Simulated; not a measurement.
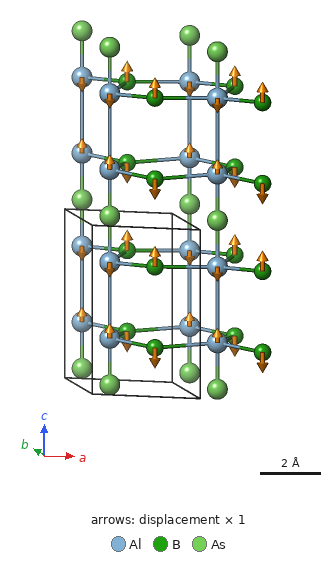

A relaxation of a crystal of Al2B2As (a generated structure, set up in P-6m2) (coarse preliminary run). The starting structure is drawn; orange arrows show the displacements (the part carried along by the change of the cell is left out), at their true length.

A ball-and-stick model of the cell of the calculation, repeated 2 × 2 × 2 with one cell outlined, seen slightly off an axis.

These are results of DFT PBE, scalar-relativistic, plane waves, PAW, not measurements. Set-up: plane-wave cutoff 420 eV; k-point mesh 6 × 6 × 4; occupations gaussian; smearing width 0.1 eV; no spin polarisation; cell and atoms relaxed; force threshold 0.04 eV/Å; at most 70 steps.

**Which element moves most?**

Boron: up to 0.72 Å, against 0.52 Å for aluminium.

**What did the optimiser do to the structure, and how much energy did it gain?**

The largest moves relative to the cell, 0.72 Å, are those of B atoms. By element the largest moves are B 0.72 Å, Al 0.52 Å. As stays in place. The volume changes by +1.1 %, with a = b 3.760 → 3.170 Å (−15.7 %), c 5.743 → 8.174 Å (+42.3 %). Among the contacts that change: Al–As 1.581 → 2.770 Å, As–As 3.760 → 3.170 Å, As–B 2.635 → 2.309 Å, Al–B 2.173 → 2.281 Å. Bond angles that change, for instance: Al–Al–B 92.3° → 126.7°, B–Al–B 119.8° → 88.0°, Al–B–Al 119.8° → 88.0°. The space group stays P-6m2 (No. 187). Over 16 accepted moves (20 points after the start) the energy falls by 4094 meV per atom. The largest force component goes from 38 to 0.002 eV/Å. The pressure goes from 93.52 to 0.01 GPa. The line search rejected the trial step at point 15 of the run, counted from 0. The SCF was repeated 3 times at an unchanged geometry on a basis and grid sized afresh for the cell, which shifted the energy by 31.3 meV per atom at most.

Cost: the PBE cell relaxation behind this (5 atoms in its input) needed 70 s on one thread of Intel Xeon Platinum 8488C (Sapphire Rapids), with a peak memory of 0.44 GiB. Launch command: `dft run input.yaml --threads 1 --pin off --max-ram 2560MiB --backend cpu --events-out ev --progress --plain --runs-dir out`. The host was shared with other jobs. The program was a development build.
